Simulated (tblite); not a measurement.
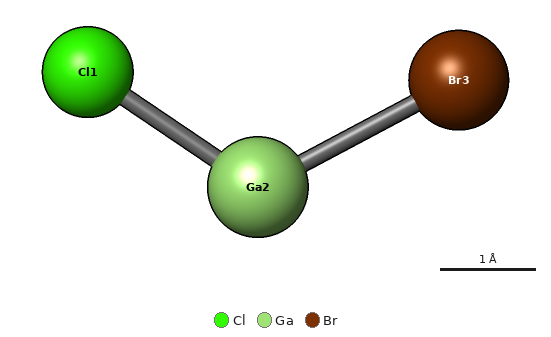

Fig. 1: The input geometry (ball-and-stick view, seen on its broad side; atoms are numbered from 1 in the order of the input). Sticks mark near contacts. Bond lengths as drawn: Br–Ga 2.41 Å and Cl–Ga 2.16 Å.

## GaBrCl: polarizability calculation

The run: polarizability calculation of GaBrCl, multiplicity 2, SMILES [Cl][Ga][Br]. Method and program: GFN2-xTB, U-SCC (tblite 0.8.0).

The geometry comes from this level: GFN2-xTB.

### Log
```
E = -9.94008692 Eh
polarizability tensor (bohr^3)
    115.7587    -28.4381      9.3378
    -28.4383    199.8461     -4.3718
      9.3368     -4.3697     97.7570
principal values [ 93.138 111.231 208.993]  isotropic 137.787
```

This output came from the following input.

### Input (calc.py)
```python
import json
import numpy as np
from tblite.interface import Calculator
from tblite.library import ffi
from tblite.interface import symbols_to_numbers

symbols = list(map(str, np.loadtxt("molecule.xyz", skiprows=2, usecols=0, dtype=str, ndmin=1)))
numbers = np.array(symbols_to_numbers(symbols))
positions = np.loadtxt("molecule.xyz", skiprows=2, usecols=(1, 2, 3), ndmin=2) / 0.52917721

def dipole(field):
    calc = Calculator("GFN2-xTB", numbers, positions, charge=0, uhf=1)
    calc.set("verbosity", 0)
    calc.set("accuracy", 0.01)
    calc.add("spin-polarization", 1.0)
    calc.add("electric-field", ffi.new("double[3]", list(field)))
    return calc.singlepoint()

F = 0.001  # field step, atomic units
wfn = dipole([0.0, 0.0, 0.0])
alpha = np.array([(dipole(F * v).get('dipole') - dipole(-F * v).get('dipole')) / (2 * F) for v in np.eye(3)])
print(f"E = {wfn.get('energy'):.8f} Eh")
print("polarizability tensor (bohr^3)")
for row in alpha:
    print("".join(f"{v:12.4f}" for v in row))
w = np.linalg.eigvalsh((alpha + alpha.T) / 2)
print("principal values", np.round(w, 3), " isotropic %.3f" % w.mean())
out = {k: np.asarray(wfn.get(k)).tolist() for k in ("energy", "gradient", "charges", "dipole", "orbital-energies", "orbital-occupations")}
out.update(symbols=symbols, positions=(positions * 0.529177210903).tolist(), alpha=alpha.tolist())
json.dump(out, open("results.json", "w"))
```

### File molecule.xyz
```
3
start geometry
Cl    -0.037450     1.938630     0.180920
Ga    -0.692950    -0.043650    -0.381010
Br     0.730400    -1.894980     0.200090
```

Launch command:
```bash
python calc.py
```

### Summary

| quantity | value |
| --- | --- |
| outcome | converged |
| total energy | −9.940087 hartree |
| basis functions | 27 |
| largest force | 0.015 eV/Å |
| dipole moment | 4.54 D |
| hardware | 1 thread of Intel Xeon @ 2.70GHz, 189 GiB of memory available, shared host |
| peak memory | 0.067 GiB |

Time and hardware: the tblite run behind this (3 atoms in its input) took 0.21 s (wall time) on one thread of Intel Xeon at 2.7 GHz. The machine was shared with other jobs, which can slow a run.
